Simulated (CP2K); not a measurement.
**PM3 run of C2H3BClFS (SMILES F/C=C(\Cl)BS)**

Aim: the energy difference between two shapes of C2H3BClFS at PM3, from 2 runs. Input form: an ASE script.

Program for the calculation: CP2K 2026.2.

2 further runs of the same task are left out: 2 set aside as unsound or not needed.

**1. Starting point**

C2H3BClFS: 9 atoms, total charge 0, spin state singlet. SMILES: `F/C=C(\Cl)BS`. The shape is that of a GFN2-xTB optimisation. This is one conformer, not always the lowest.

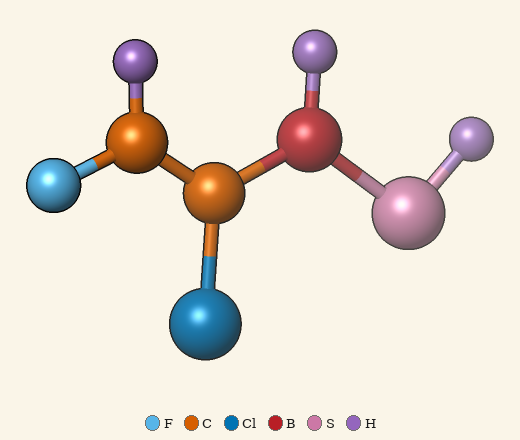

Viewed from a chosen angle; fluorine blue, carbon orange, chlorine blue, boron red, sulfur pink, hydrogen purple.

**2. Energy and forces at PM3**

molecule.xyz reads:

```xyz
9

F      1.262460    -1.980560    -1.671710
C      0.940820    -1.254360    -0.600810
C      0.038440    -0.268430    -0.606440
Cl    -0.774300     0.090620    -2.108540
B     -0.292040     0.549530     0.665870
S     -1.464500     1.857640     0.548540
H      1.494950    -1.551040     0.277700
H      0.228530     0.295570     1.678560
H     -1.434370     2.261040     1.816830
```

cp2k_ase.py reads:

```python
import numpy as np
from ase.io import read
from ase.calculators.cp2k import CP2K

atoms = read("molecule.xyz")
atoms.set_cell([19.0, 20.2, 19.9])
atoms.center()
cp2k_input = """
&FORCE_EVAL
  METHOD QUICKSTEP
  &DFT
    CHARGE 0
    MULTIPLICITY 1
    &QS
      METHOD PM3
      EPS_DEFAULT 1.0E-10
      &SE
        &COULOMB
          CUTOFF [angstrom] 50
          RC_RANGE [angstrom] 0
        &END COULOMB
        &EXCHANGE
          CUTOFF [angstrom] 50
          RC_RANGE [angstrom] 0
        &END EXCHANGE
      &END SE
    &END QS
    &POISSON
      PERIODIC NONE
      POISSON_SOLVER ANALYTIC
    &END POISSON
    &SCF
      SCF_GUESS ATOMIC
      EPS_SCF 1.0E-07
      MAX_SCF 100
      ADDED_MOS 4
      &DIAGONALIZATION
        ALGORITHM STANDARD
      &END DIAGONALIZATION
      &MIXING
        METHOD DIRECT_P_MIXING
        ALPHA 0.4
      &END MIXING
    &END SCF
    &PRINT
      &MOMENTS
        PERIODIC F
        REFERENCE COM
        MAX_MOMENT 1
      &END MOMENTS
      &MO ON
        ENERGIES T
        OCCUPATION_NUMBERS T
        NDIGITS 6
        &EACH
          QS_SCF 0
        &END EACH
        ADD_LAST NUMERIC
      &END MO
      &HIRSHFELD OFF
      &END HIRSHFELD
    &END PRINT
  &END DFT
  &SUBSYS
  &END SUBSYS
&END FORCE_EVAL
"""
cp2k = CP2K(command="cp2k.psmp -s", label="run", inp=cp2k_input, basis_set=None, basis_set_file=None, potential_file=None, pseudo_potential=None, xc=None, cutoff=None, max_scf=None, charge=None, uks=False,
            force_eval_method=None, print_level="LOW", poisson_solver=None, stress_tensor=False)
atoms.calc = cp2k
print("E / eV:", round(atoms.get_potential_energy(), 6))
forces = atoms.get_forces()
print(np.array2string(forces, precision=5, suppress_small=True))
print("largest force / (eV/A): %.4f" % np.linalg.norm(forces, axis=1).max())
```

On the command line:

```console
OMP_NUM_THREADS=1 python cp2k_ase.py
```

Standard output:

```text
E / eV: -1284.062729
[[-0.16194  0.16804 -0.00569]
 [ 0.08832 -0.08449  0.0114 ]
 [-0.6704   0.44722 -0.83428]
 [ 0.47008 -0.14902  1.03656]
 [-0.26911 -0.14865 -1.27182]
 [ 0.04257  0.10937  0.44698]
 [ 0.27915 -0.18113  0.35884]
 [ 0.30032 -0.16129  0.51914]
 [-0.07899 -0.00005 -0.26112]]
largest force / (eV/A): 1.3084
```

run.out:

```text
CP2K| version string:                                       CP2K version 2026.2
 CP2K| Input file name                                                   run.inp

 GLOBAL| Basis set file name                                           BASIS_SET
 GLOBAL| Potential file name                                           POTENTIAL
 GLOBAL| Coordinate file name                                      __STD_INPUT__
 GLOBAL| Method name                                                        CP2K
 GLOBAL| Project name                                                        run
 GLOBAL| Run type                                                   ENERGY_FORCE
 GLOBAL| FFT library                                                       FFTW3
 GLOBAL| Diagonalization library                                       ScaLAPACK
 GLOBAL| Global print level                                                  LOW
 GLOBAL| Total number of message passing processes                             1
 GLOBAL| Number of threads for this process                                    1
 GLOBAL| CPU model name                          Intel(R) Xeon(R) Platinum 8488C

 GENERATE|  Preliminary Number of Bonds generated:                             0
 GENERATE|  Achieved consistency in connectivity generation.

[... 3 lines left out ...]
 *** WARNING in qs_kind_types.F:2264 :: Information provided in the input ***
[... 5 lines left out ...]
 *** WARNING in qs_kind_types.F:2264 :: Information provided in the input ***
[... 5 lines left out ...]
 *** WARNING in qs_kind_types.F:2264 :: Information provided in the input ***
[... 81 lines left out ...]
  *** SCF run converged in    23 steps ***
[... 9 lines left out ...]
  Heat of formation [kcal/mol]:                               -38.46576604428807
[... 14 lines left out ...]
 SE_DIPOLE| Moment [a.u.]          -0.38730583       0.06444794      -1.05977416
[... 1 line left out ...]
 SE_DIPOLE| Derivative [a.u.]       0.00000000       0.00000000       0.00000000
[... 27 lines left out ...]
 -------------------------------------------------------------------------------
```

Run time: 1.7 s. Hardware: 1 thread of Intel Xeon Platinum 8488C (Sapphire Rapids), shared host; peak memory 0.19 GiB.

**3. The distorted shape, same level**

molecule.xyz reads:

```xyz
9

F      1.164515    -2.125932    -1.601181
C      1.005799    -1.270596    -0.577856
C      0.038873    -0.197827    -0.715407
Cl    -0.706711     0.112788    -2.046762
B     -0.233387     0.669540     0.668181
S     -1.613421     1.842637     0.600273
H      1.436441    -1.603113     0.300946
H      0.170574     0.075943     1.647833
H     -1.518567     2.164459     1.774242
```

cp2k_ase.py reads:

```python
import numpy as np
from ase.io import read
from ase.calculators.cp2k import CP2K

atoms = read("molecule.xyz")
atoms.set_cell([19.0, 20.3, 19.8])
atoms.center()
inp = """
&FORCE_EVAL
 METHOD QUICKSTEP
 &DFT
  &QS
   METHOD PM3
   EPS_DEFAULT 1.0E-10
   &SE
    &COULOMB
     CUTOFF [angstrom] 50
     RC_RANGE [angstrom] 0
    &END COULOMB
    &EXCHANGE
     CUTOFF [angstrom] 50
     RC_RANGE [angstrom] 0
    &END EXCHANGE
   &END SE
  &END QS
  &POISSON
   PERIODIC NONE
   POISSON_SOLVER ANALYTIC
  &END POISSON
  &SCF
   SCF_GUESS ATOMIC
   EPS_SCF 1.0E-07
   MAX_SCF 100
   ADDED_MOS 4
   &DIAGONALIZATION
    ALGORITHM STANDARD
   &END DIAGONALIZATION
   &MIXING
    METHOD DIRECT_P_MIXING
    ALPHA 0.4
   &END MIXING
  &END SCF
  ! extra output
  &PRINT
   &MOMENTS
    PERIODIC F
    REFERENCE COM
    MAX_MOMENT 1
   &END MOMENTS
   &MO ON
    ENERGIES T
    OCCUPATION_NUMBERS T
    NDIGITS 6
    &EACH
     QS_SCF 0
    &END EACH
    ADD_LAST NUMERIC
   &END MO
   &HIRSHFELD OFF
   &END HIRSHFELD
  &END PRINT
 &END DFT
 &SUBSYS
 &END SUBSYS
&END FORCE_EVAL
"""
calculator = CP2K(command="cp2k.psmp -s", label="qs", inp=inp, basis_set=None, basis_set_file=None, potential_file=None, pseudo_potential=None, xc=None, cutoff=None, max_scf=None, charge=None, uks=False,
            force_eval_method=None, print_level="LOW", poisson_solver=None, stress_tensor=False)
atoms.calc = calculator
print("E / eV:", round(atoms.get_potential_energy(), 6))
forces = atoms.get_forces()
print(np.array2string(forces, precision=5, suppress_small=True))
print("largest force / (eV/A): %.4f" % np.linalg.norm(forces, axis=1).max())
```

On the command line:

```console
OMP_NUM_THREADS=1 python cp2k_ase.py
```

Standard output:

```text
E / eV: -1283.186916
[[ 0.10733  0.76721  0.54544]
 [-5.06287  3.55962 -2.81056]
 [ 4.7565  -3.03225  4.34738]
 [-1.0455   0.42317 -1.92361]
 [-0.67699 -1.83716 -2.08716]
 [ 1.04652 -0.75294 -0.76649]
 [ 1.06147 -0.39077  1.73503]
 [ 0.02284  0.73827 -0.26205]
 [-0.2093   0.52485  1.22201]]
largest force / (eV/A): 7.1217
```

qs.out:

```text
CP2K| version string:                                       CP2K version 2026.2
 CP2K| Input file name                                                    qs.inp

 GLOBAL| Basis set file name                                           BASIS_SET
 GLOBAL| Potential file name                                           POTENTIAL
 GLOBAL| Coordinate file name                                      __STD_INPUT__
 GLOBAL| Method name                                                        CP2K
 GLOBAL| Project name                                                         qs
 GLOBAL| Run type                                                   ENERGY_FORCE
 GLOBAL| FFT library                                                       FFTW3
 GLOBAL| Diagonalization library                                       ScaLAPACK
 GLOBAL| Global print level                                                  LOW
 GLOBAL| Total number of message passing processes                             1
 GLOBAL| Number of threads for this process                                    1
 GLOBAL| CPU model name                          Intel(R) Xeon(R) Platinum 8488C

 GENERATE|  Preliminary Number of Bonds generated:                             0
 GENERATE|  Achieved consistency in connectivity generation.

[... 3 lines left out ...]
 *** WARNING in qs_kind_types.F:2264 :: Information provided in the input ***
[... 5 lines left out ...]
 *** WARNING in qs_kind_types.F:2264 :: Information provided in the input ***
[... 5 lines left out ...]
 *** WARNING in qs_kind_types.F:2264 :: Information provided in the input ***
[... 84 lines left out ...]
  *** SCF run converged in    26 steps ***
[... 9 lines left out ...]
  Heat of formation [kcal/mol]:                               -18.26902674377115
[... 14 lines left out ...]
 SE_DIPOLE| Moment [a.u.]          -0.42459456      -0.17713164      -0.81816092
[... 1 line left out ...]
 SE_DIPOLE| Derivative [a.u.]       0.00000000       0.00000000       0.00000000
[... 27 lines left out ...]
 -------------------------------------------------------------------------------
```

Run time: 1.5 s. Hardware: 1 thread of Intel Xeon Platinum 8488C (Sapphire Rapids), shared host; peak memory 0.19 GiB.

**4. Summary of results**

At PM3:

```
                              quantity           value
             first shape: total energy    -47.18844 Eh
            first shape: dipole moment          2.87 D
              first shape: HOMO energy        -9.82 eV
              first shape: LUMO energy        -1.11 eV
            first shape: HOMO–LUMO gap         8.71 eV
        first shape: heat of formation  -38.5 kcal/mol
         distorted shape: total energy    -47.15625 Eh
        distorted shape: dipole moment          2.39 D
          distorted shape: HOMO energy        -9.09 eV
          distorted shape: LUMO energy        -1.06 eV
        distorted shape: HOMO–LUMO gap         8.04 eV
    distorted shape: heat of formation  -18.3 kcal/mol
energy change with the atoms displaced        0.876 eV
```

In words: With the atoms displaced the energy rises by 0.88 eV (84.5 kJ/mol). The first shape isn't relaxed at this level, so the change isn't measured from a minimum.
